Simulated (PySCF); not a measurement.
**Excited-state calculation of NF$_{3}$**

NF$_{3}$, SMILES FN(F)F, computed with TDDFT (TPSSh)/6-31G*, RKS (PySCF 2.14.0).

The geometry comes from this level: GFN2-xTB.

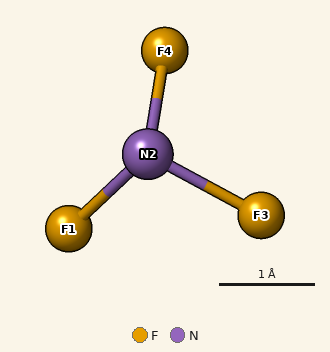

Figure 1. The input geometry (ball-and-stick view, seen at a tilt; atoms are numbered from 1 in the order of the input). Bond lengths as drawn: F–N 1.36 Å.

The input (calc.py):
```python
from pyscf import gto, dft, tdscf

molecule = gto.M(
    atom='input.xyz',
    max_memory=1860,
    basis='6-31g*',
    verbose=3,
)

myscf = dft.RKS(molecule, xc='tpssh')
myscf.grids.level = 2
myscf.conv_tol = 1e-10
myscf.kernel()
if not myscf.converged:
    myscf = myscf.newton().run(myscf.mo_coeff, myscf.mo_occ)

e_tot = myscf.e_tot
print('E(%s) = %.9f' % ('TPSSH', e_tot))

td = myscf.TDDFT()
td.nstates = 3
td.kernel()
td.analyze()
roots = td.e * 27.211386
osc = td.oscillator_strength()
print('state   eV      nm      f')
for i, (w, f) in enumerate(zip(roots, osc), 1):
    print('%3d %9.4f %8.1f %9.5f' % (i, w, 1239.842 / w, f))
```

File input.xyz:
```
4

F      0.623050    -0.000560     1.070480
N      0.341300    -0.071640    -0.257040
F     -0.635810    -1.014280    -0.318110
F     -0.328540     1.086490    -0.495330
```

Machine: 1 thread of Arm Neoverse V2, 24 GiB of memory available, shared host.

Launched with:
```bash
OMP_NUM_THREADS=1 python calc.py
```

Log:
```
converged SCF energy = -354.066152213634
E(TPSSH) = -354.066152214
Excitation energies (eV)
[8.44195006 9.1563582  9.15816974]

** Singlet excitation energies and oscillator strengths **
state   eV      nm      f
  1    8.4420    146.9   0.00657
  2    9.1564    135.4   0.03703
  3    9.1582    135.4   0.03701
```

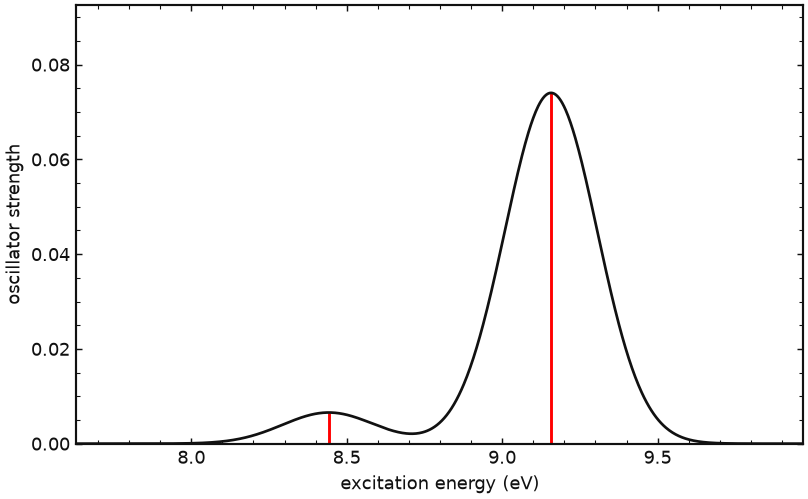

Figure 2. Computed excitations as sticks (degenerate states added up, dark ones marked on the axis), with a Gaussian envelope of 0.35 eV full width at half maximum, scaled to the tallest. Of the 3 states the lowest lies at 8.44 eV (f = 0.007); the strongest line is at 9.16 eV, or 135 nm (f = 0.074, summed over 2 states that lie within 0.004 eV).

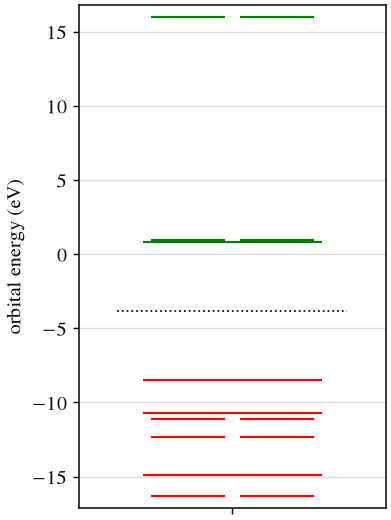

Figure 3. Orbital energies near the frontier; the dotted line parts filled from empty levels, and levels within 0.02 eV of each other stand side by side. Highest filled −8.49 eV, lowest empty 0.82 eV, 9.31 eV apart.

Results in brief:

| quantity | value |
| --- | --- |
| outcome | converged |
| total energy | −354.066152 hartree |
| basis functions | 56 |
| HOMO | −8.49 eV |
| LUMO | 0.82 eV |
| dipole moment | 0.04 D |
| lowest excitation | 8.44 eV |
| wall time | 67 s |
| peak memory | 0.36 GiB |
